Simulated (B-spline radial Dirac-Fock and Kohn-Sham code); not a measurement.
Po²⁺ ([Xe] 4f14 5d10 6s2 6p2). Method: Dirac–Fock ΔSCF energies in intermediate coupling of the two holes, Coulomb rates, valence shells as spectators (computed with a B-spline radial atomic code).

A figure with this caption is to be made: «The Auger multiplet of an N4 hole with both final holes in O23, lines labelled by the leading pair of holes and J, as sticks. Kinetic energies count from the vacuum level; very weak lines are left out. Lines are named by their largest jj component, which in light atoms can differ from the customary names.» What will it show?

The strongest line is N4-O2O3 J=2 at 212.6 eV (67 % of the multiplet), followed by N4-O3O3 J=2 at 241.5 eV (21 %), N4-O2O2 J=0 at 184.1 eV (11 %), N4-O2O3 J=1 at 215.0 eV (1.1 %). The lines shown span 184.1 eV to 241.5 eV.

The computed plot:

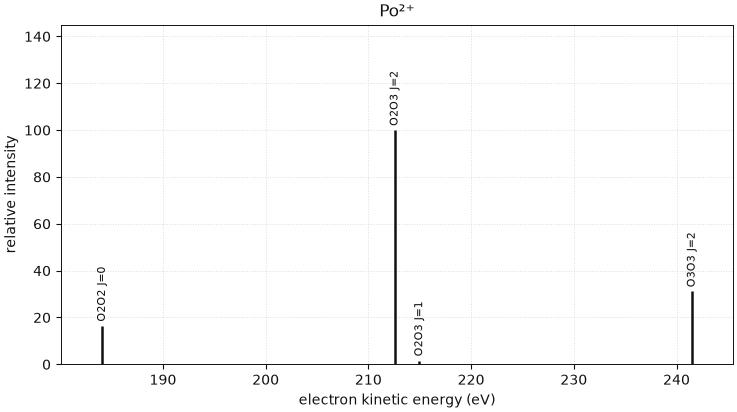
